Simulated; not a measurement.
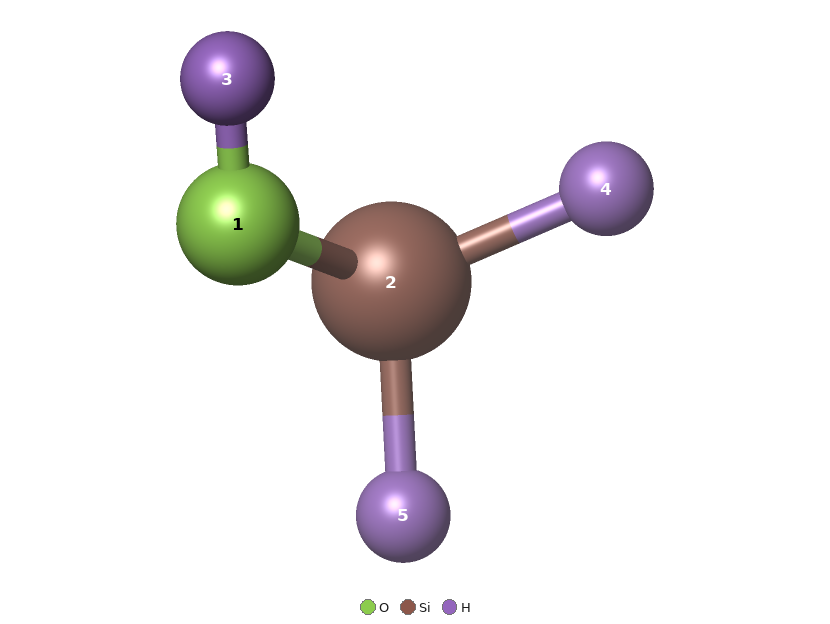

Numbered structure. State: neutral, doublet. The computed structure is the end point of a PBE0-D4/def2-TZVP optimisation. No frequency run is at hand to confirm it as a minimum.

List the bonds and their lengths.

| bond | length (Å) | order |
| --- | --- | --- |
| O1–Si2 | 1.652 | single |
| O1–H3 | 0.959 | single |
| Si2–H4 | 1.497 | single |
| Si2–H5 | 1.487 | single |

Cost: the PBE0-D4/def2-TZVP relaxation behind this (5 atoms in its input) took 15 s of wall time on 2 threads of Arm Neoverse N1. The host was shared, so the time is rough. The program was a development build.
